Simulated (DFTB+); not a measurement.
Run report: C$_{3}$H$_{3}$, energy and gradient calculation

The run: energy and gradient calculation of C$_{3}$H$_{3}$, multiplicity 2, SMILES C#C[CH2]. Method and program: DFTB2, U-SCC, dispersion D4 (DFTB+ 25.1).

The geometry comes from this level: GFN2-xTB.

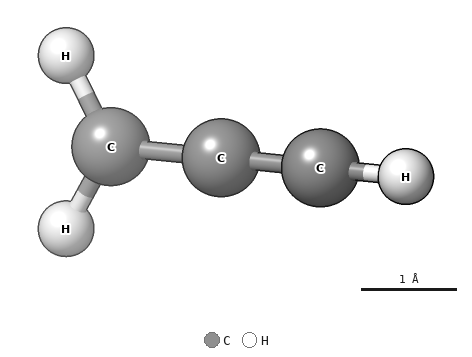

*The structure (ball-and-stick view, seen at an oblique angle).*

Bond lengths as drawn: C–C 1.22 to 1.35 Å and C–H 1.05 to 1.07 Å.

### Input file (dftb_in.hsd)
```
Geometry = xyzFormat {
  <<< "geo.xyz"
}
Hamiltonian = DFTB {
  SCC = Yes
  SlaterKosterFiles = Type2FileNames {
    Prefix = "slakos/"
    Separator = ""
    Suffix = ".spl"
    LowerCaseTypeName = Yes
  }
  MaxAngularMomentum = {
    C = "p"
    H = "s"
  }
  SCCTolerance = 1e-08
  MaxSCCIterations = 300
  Filling = Fermi {
    Temperature [K] = 300
  }
  SpinPolarisation = Colinear {
    UnpairedElectrons = 1
  }
  SpinConstants = {
    ShellResolvedSpin = No
    C = -0.023
    H = -0.072
  }
  Dispersion = DftD4 {
    s6 = 1.0
    s8 = 1.2916225
    s9 = 0.0
    a1 = 0.5965326
    a2 = 4.8778602
  }
}
Analysis = {
  PrintForces = Yes
}
Options = {
  WriteResultsTag = Yes
}
ParserOptions = {
  ParserVersion = 14
}
```

### File geo.xyz
```
6

C     -1.242790    -0.600410    -0.579260
C     -0.230430    -0.112270    -0.106650
C      0.892220     0.430790     0.415890
H     -2.112640    -1.020740    -0.985480
H      1.808900     0.441380    -0.145140
H      0.884730     0.861250     1.400630
```

Hardware: 1 thread of Intel Xeon (Granite Rapids), 32 GiB of memory available, shared host.

Launched with:
```bash
dftb+ > output.log
```

### The program's output
```
|  DFTB+ development version (commit: a23bfb2)

Reading input file 'dftb_in.hsd'
Parser version: 14

--------------------------------------------------------------------------------
Reading SK-files:
./slakos/cc.spl
./slakos/ch.spl
./slakos/hh.spl
Done.

Processed input in HSD format written to 'dftb_pin.hsd'

Starting initialization...
--------------------------------------------------------------------------------
OpenMP threads:              1
Chosen random seed:          1012945815
Current stacksize:           unlimited
Mode:                        Static calculation
Self consistent charges:     Yes
SCC-tolerance:                 0.100000E-07
Max. scc iterations:                    300
Shell resolved Hubbard:      No
Spin polarisation:           Yes
Nr. of up electrons:             8.000000
Nr. of down electrons:           7.000000
Periodic boundaries:         No
Electronic solver:           Relatively robust
Mixer:                       Broyden mixer
Mixing parameter:                  0.200000
Nr. of chrg. vec. in memory:            300
Max. SCC-cycles:                        300
Electronic temperature:              0.950045E-03 H      0.258520E-01 eV
Initial charges:             Set automatically (system chrg:   0.000E+00)
Included shells:             C:  s, p
                             H:  s
Using DFT-D4 dispersion corrections
Spin coupling constants:     C   1(s)-1(s):  -0.230000E-01
                             C   1(s)-2(p):  -0.230000E-01
                             C   2(p)-1(s):  -0.230000E-01
                             C   2(p)-2(p):  -0.230000E-01
                             H   1(s)-1(s):  -0.720000E-01
Extra options:
                             Mulliken analysis
                             Force calculation
Force type                   original

--------------------------------------------------------------------------------

***  Geometry step: 0

 iSCC Total electronic   Diff electronic      SCC error
    1   -0.64191490E+01    0.00000000E+00    0.71527848E+00
    2   -0.64216018E+01   -0.64191490E+01    0.78963782E-01
    3   -0.64229972E+01   -0.24527795E-02    0.55712811E-01
    4   -0.64237019E+01   -0.13954012E-02    0.31623177E-01
    5   -0.64237593E+01   -0.70469483E-03    0.20888160E-01
    6   -0.64237794E+01   -0.57400494E-04    0.81373145E-02
    7   -0.64237858E+01   -0.20090639E-04    0.40037325E-02
    8   -0.64237866E+01   -0.63586982E-05    0.69168873E-03
    9   -0.64237865E+01   -0.79840924E-06    0.86873277E-03
   10   -0.64237866E+01    0.30743086E-07    0.33934485E-04
   11   -0.64237866E+01   -0.50413580E-07    0.45724652E-04
   12   -0.64237866E+01    0.76594731E-10    0.27177975E-05
   13   -0.64237866E+01   -0.17757706E-09    0.53149793E-06
   14   -0.64237866E+01   -0.31263880E-12    0.42550588E-06
   15   -0.64237866E+01   -0.17763568E-14    0.13729913E-07
   16   -0.64237866E+01   -0.12434498E-13    0.25038516E-08

Total Energy:                       -6.1456162220 H         -167.2307 eV
Extrapolated to 0K:                 -6.1456162220 H         -167.2307 eV
Total Mermin free energy:           -6.1456162220 H         -167.2307 eV
Force related energy:               -6.1456162220 H         -167.2307 eV

--------------------------------------------------------------------------------
--------------------------------------------------------------------------------
--------------------------------------------------------------------------------
Missing                                +       0.01 (100.0%)       0.01 (100.0%)
Total                                  =       0.01 (100.0%)       0.01 (100.0%)
--------------------------------------------------------------------------------
```

### File detailed.out
```
Fermi distribution function

Calculation with static geometry

********************************************************************************
 iSCC Total electronic   Diff electronic      SCC error
   16   -0.64237866E+01   -0.12434498E-13    0.25038516E-08
********************************************************************************

 Total charge:    -0.00000000

 Atomic gross charges (e)
 Atom           Charge
    1      -0.22495057
    2       0.03103881
    3      -0.17508549
    4       0.16891220
    5       0.10008652
    6       0.09999854

Nr. of electrons (up):      8.00000000
Atom populations (up)
 Atom       Population
    1       2.34724663
    2       1.91699277
    3       2.47245765
    4       0.40414794
    5       0.42955585
    6       0.42959916

l-shell populations (up)
 Atom Sh.   l       Population
    1   1   0       0.63917121
    1   2   1       1.70807542
    2   1   0       0.57315802
    2   2   1       1.34383475
    3   1   0       0.64326900
    3   2   1       1.82918865
    4   1   0       0.40414794
    5   1   0       0.42955585
    6   1   0       0.42959916

Orbital populations (up)
 Atom Sh.   l   m       Population  Label
    1   1   0   0       0.63917121  s
    1   2   1  -1       0.64289265  p_y
    1   2   1   0       0.56351417  p_z
    1   2   1   1       0.50166860  p_x
    2   1   0   0       0.57315802  s
    2   2   1  -1       0.45457336  p_y
    2   2   1   0       0.45302691  p_z
    2   2   1   1       0.43623448  p_x
    3   1   0   0       0.64326900  s
    3   2   1  -1       0.77547865  p_y
    3   2   1   0       0.54889296  p_z
    3   2   1   1       0.50481704  p_x
    4   1   0   0       0.40414794  s
    5   1   0   0       0.42955585  s
    6   1   0   0       0.42959916  s

Nr. of electrons (down):      7.00000000
Atom populations (down)
 Atom       Population
    1       1.87770394
    2       2.05196842
    3       1.70262784
    4       0.42693986
    5       0.47035763
    6       0.47040231

l-shell populations (down)
 Atom Sh.   l       Population
    1   1   0       0.61879780
    1   2   1       1.25890614
    2   1   0       0.59665159
    2   2   1       1.45531683
    3   1   0       0.60833381
    3   2   1       1.09429402
    4   1   0       0.42693986
    5   1   0       0.47035763
    6   1   0       0.47040231

Orbital populations (down)
 Atom Sh.   l   m       Population  Label
    1   1   0   0       0.61879780  s
    1   2   1  -1       0.33716031  p_y
    1   2   1   0       0.46785985  p_z
    1   2   1   1       0.45388598  p_x
    2   1   0   0       0.59665159  s
    2   2   1  -1       0.49560755  p_y
    2   2   1   0       0.49579675  p_z
    2   2   1   1       0.46391253  p_x
    3   1   0   0       0.60833381  s
    3   2   1  -1       0.24598880  p_y
    3   2   1   0       0.41587018  p_z
    3   2   1   1       0.43243504  p_x
    4   1   0   0       0.42693986  s
    5   1   0   0       0.47035763  s
    6   1   0   0       0.47040231  s

Spin  up
Fermi level:                        -0.0862150788 H           -2.3460 eV
Band energy:                        -3.2201125862 H          -87.6237 eV
TS:                                  0.0000000000 H            0.0000 eV
Band free energy (E-TS):            -3.2201125862 H          -87.6237 eV
Extrapolated E(0K):                 -3.2201125862 H          -87.6237 eV
Input / Output electrons (up):      8.0000000000      8.0000000000

Spin  down
Fermi level:                        -0.2074203123 H           -5.6442 eV
Band energy:                        -2.9486596317 H          -80.2371 eV
TS:                                  0.0000000000 H            0.0000 eV
Band free energy (E-TS):            -2.9486596317 H          -80.2371 eV
Extrapolated E(0K):                 -2.9486596317 H          -80.2371 eV
Input / Output electrons (down):      7.0000000000      7.0000000000

Energy H0:                          -6.4186355414 H         -174.6600 eV
Energy SCC:                          0.0045477947 H            0.1238 eV
Energy SPIN:                        -0.0096988268 H           -0.2639 eV
Total Electronic energy:            -6.4237865734 H         -174.8001 eV
Repulsive energy:                    0.2792681666 H            7.5993 eV
Dispersion energy:                  -0.0010978152 H           -0.0299 eV
Total energy:                       -6.1456162220 H         -167.2307 eV
Extrapolated to 0:                  -6.1456162220 H         -167.2307 eV
Total Mermin free energy:           -6.1456162220 H         -167.2307 eV
Force related energy:               -6.1456162220 H         -167.2307 eV

Non-constrained calculation

SCC converged

Total Forces
    1     -0.004556391316     -0.002210942523     -0.002118518044
    2     -0.008416932032     -0.004084466193     -0.004035437523
    3      0.018545970972      0.008995871900      0.008729200108
    4     -0.017289873341     -0.008357319206     -0.008051061405
    5      0.011525865903      0.000210609370     -0.006839291868
    6      0.000191359815      0.005446246651      0.012315108732

Maximal derivative component:        0.185460E-01 au

Dipole moment:    0.05455036    0.02652656    0.02504468 au
Dipole moment:    0.13865319    0.06742381    0.06365722 Debye
```

### Key numbers

```tsv
quantity	value
outcome	converged
total energy	−6.145616 hartree
dispersion energy	−0.001098 hartree
basis functions	15
largest force	1.151 eV/Å
dipole moment	0.17 D
peak memory	0.07 GiB
```

The DFTB+ run behind this (6 atoms in its input) took 0.04 s on one thread of Intel Xeon 6975P-C (Granite Rapids). The machine was shared with other jobs.
